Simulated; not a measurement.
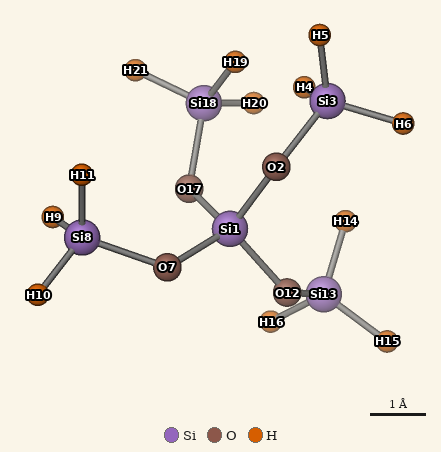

Starting structure of Si₅H₁₂O₄. A ball-and-stick model, seen at a tilt.

The run prepares the start of a later molecular dynamics calculation, from a guessed geometry.

Level of theory: RKS revPBE-D4/STO-3G.

Input file:
```yaml
crystal:
  periodic: [false, false, false]
  atoms:
    - { symbol: Si, position_ang: [0.0, 0.0, 0.0] }
    - { symbol: O, position_ang: [0.0, 0.0, 1.68] }
    - { symbol: Si, position_ang: [-1.3147, -0.4067, 2.6436] }
    - { symbol: H, position_ang: [-2.239, -1.2403, 1.8804] }
    - { symbol: H, position_ang: [-0.8506, -1.1432, 3.8157] }
    - { symbol: H, position_ang: [-1.9987, 0.8095, 3.0733] }
    - { symbol: O, position_ang: [1.5842, 0.0, -0.5594] }
    - { symbol: Si, position_ang: [2.4906, -1.3762, -0.8866] }
    - { symbol: H, position_ang: [1.6598, -2.3521, -1.5857] }
    - { symbol: H, position_ang: [3.6318, -1.0202, -1.7249] }
    - { symbol: H, position_ang: [2.9691, -1.9538, 0.366] }
    - { symbol: O, position_ang: [-0.7913, 1.3709, -0.5594] }
    - { symbol: Si, position_ang: [-2.4002, 1.4263, -1.0396] }
    - { symbol: H, position_ang: [-3.2124, 0.6421, -0.1138] }
    - { symbol: H, position_ang: [-2.862, 2.8114, -1.0378] }
    - { symbol: H, position_ang: [-2.5267, 0.8736, -2.385] }
    - { symbol: O, position_ang: [-0.7913, -1.3709, -0.5594] }
    - { symbol: Si, position_ang: [-1.673, -2.4329, 0.3983] }
    - { symbol: H, position_ang: [-1.2634, -2.287, 1.792] }
    - { symbol: H, position_ang: [-3.0964, -2.1323, 0.2761] }
    - { symbol: H, position_ang: [-1.4264, -3.8036, -0.0398] }
basis:
  gaussian: { orbitals: STO-3G }
hamiltonian:
  xc: revpbe
  dispersion: d4
relax:
  f_tol: 0.02
  max_steps: 40
output:
  orbitals: {}
```

Run as
```bash
dft run input.yaml --threads 1 --pin off --max-ram 2048MiB --backend cpu --events-out ev --progress --plain --runs-dir out
```

**Predict the outcome.**

After 24 accepted moves (25 points after the start) the energy has fallen by 2.634 eV. Largest force component: 3.1 eV/Å at the start, 0.017 eV/Å at the end. The line search rejected the trial step at point 8 of the run, counted from 0. The forces were under the threshold at step 19 (counted from 0), but the run went on from there. The atom that moves furthest after the best rigid fit is H19 (1.96 Å). By element the largest moves are H 1.96 Å, O 0.97 Å, Si 0.69 Å. Some distances before and after: Si3–H19 2.065 → 4.399 Å, H4–Si18 1.985 → 4.283 Å, Si3–Si18 3.046 → 4.226 Å, O12–Si13 1.680 → 1.726 Å. Among the angles between lasting bonds that change: Si1–O17–Si18 125.0° → 114.0°, Si1–O2–Si3 125.0° → 114.7°, O17–Si18–H21 109.5° → 104.6°. Among other motions, groups turn about Si1–O2 by about 85°, O17–Si18 by about 40°, O2–Si3 by about 40°. Cost: 4.1 min on 1 thread of Arm Neoverse V2, with other jobs on the host, peak memory 0.16 GiB.

Final geometry:

```xyz
21

Si   -0.2951   -0.2744   -0.0264
O    -0.2884   -0.9222    1.5568
Si   -0.9078    0.1358    2.7702
H    -2.3324    0.4222    2.5874
H    -0.7373   -0.5823    4.0281
H    -0.1873    1.4075    2.8476
O     1.2761    0.0729   -0.5760
Si    2.3829   -1.2453   -0.4562
H     1.9221   -2.4331   -1.1802
H     3.6256   -0.7732   -1.0538
H     2.6366   -1.6376    0.9326
O    -1.1273    1.2109   -0.0636
Si   -2.5731    1.1878   -1.0054
H    -3.5466    0.2041   -0.5247
H    -3.1447    2.5198   -0.8475
H    -2.3310    0.9416   -2.4278
O    -1.0630   -1.4243   -1.0303
Si   -1.6999   -2.7850   -0.1791
H    -0.6666   -3.6004    0.4614
H    -2.6999   -2.4210    0.8272
H    -2.3534   -3.5891   -1.2063
```

The end point in the same view:

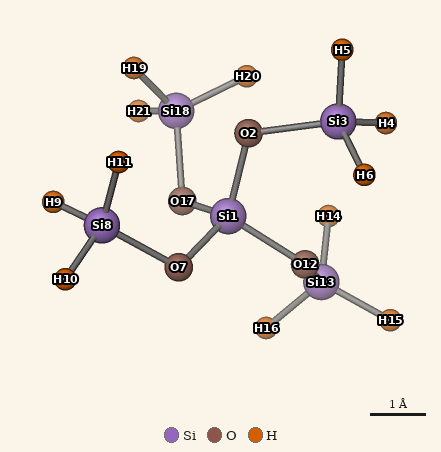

Limits of the set-up: STO-3G is a minimal basis, so the numbers are rough.
